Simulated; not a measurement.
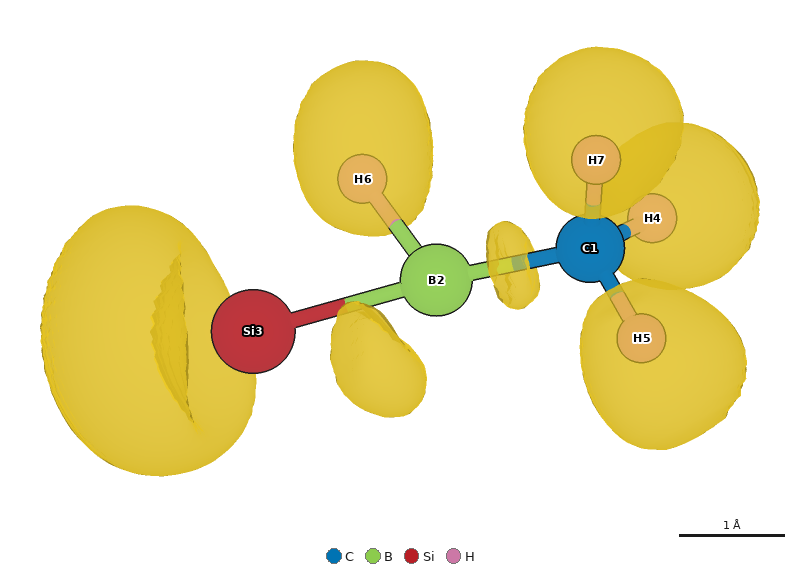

CH$_{4}$BSi (SMILES CB[Si]) (doublet). Isosurface of the electron localisation function at 0.9 (yellow), seen at a tilt. Only the valence region is drawn (cores and ρ < 0.01 e/Å³ removed).

Geometry: B3LYP/6-31G*.

The calculation used isolated molecule in a Gaussian basis; Kohn-Sham density functional theory, functional PBE0.

| atom | x (Å) | y (Å) | z (Å) |
| --- | --- | --- | --- |
| C | -0.8156 | -0.9815 | -0.8884 |
| B | 0.6157 | -0.5486 | -0.4654 |
| Si | 2.3443 | 0.0368 | -0.0771 |
| H | -0.9053 | -2.0768 | -0.9149 |
| H | -1.0873 | -0.5968 | -1.8772 |
| H | 1.0669 | -0.9503 | 0.7205 |
| H | -1.5655 | -0.6246 | -0.1683 |

> Describe the localisation domains.

The surface consists of one region between bonded B–C atoms (shared pairs), four regions around hydrogen nuclei, one lobe on B, pointing away from the bonds (non-bonding electrons) and one lobe on Si, pointing away from the bonds (non-bonding electrons).

Values along some short contacts:
C–B (1.55 Å): the ELF peaks at about 0.95 between the atoms, as expected for localised, covalent bonding. Si–B (1.87 Å): the ELF peaks at about 0.85 between the atoms, as expected for localised, covalent bonding.

Timing: the run behind this (7 atoms in its input) took 7.2 s of wall time on one thread of Arm Neoverse V2. Command: `dft run input.yaml --threads 1 --pin off --max-ram 2610MiB --events-out events.jsonl --progress --plain --runs-dir runs`. The host was shared, and the program was a development build.
